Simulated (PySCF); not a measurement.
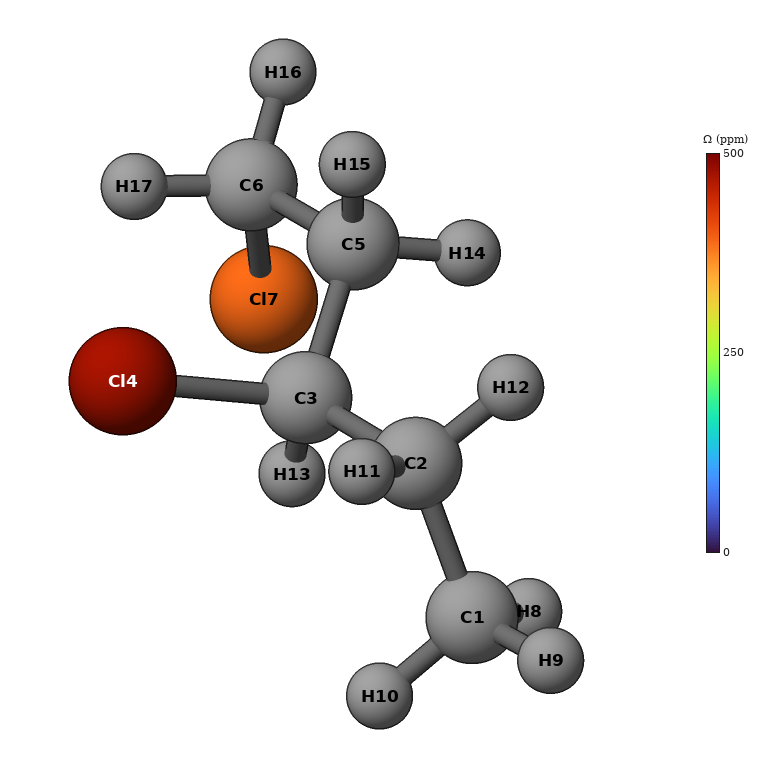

The Cl atoms are coloured by the span of their shielding tensor. Geometry: an image of a reaction path computed with GFN2-xTB, not a minimum. Level of theory: GIAO PBE0/pcSseg-1 NMR shielding, non-relativistic, gas phase (PySCF 2.14.0). Principal shieldings σ11 ≤ σ22 ≤ σ33, span Ω = σ33 − σ11, skew κ = 3(σiso − σ22)/Ω.

### Which Cl atom has the most anisotropic shielding?

Cl4, with a span of 472 ppm.

Give the shielding tensors of the Cl atoms.

```json
{"atom": "Cl4", "σ11": "589.8", "σ22": "693.9", "σ33": "1061.4", "σiso": "781.7", "Ω": "471.6", "κ": "0.56"}
{"atom": "Cl7", "σ11": "694.8", "σ22": "860.6", "σ33": "1084.0", "σiso": "879.8", "Ω": "389.2", "κ": "0.15"}
```

Shieldings and span in ppm.

The PBE0/pcSseg-1 NMR shielding run behind this (17 atoms in its input) took 22 s of wall time on one thread of Arm Neoverse V1, with a peak memory of 0.9 GiB. The host was shared with other jobs.
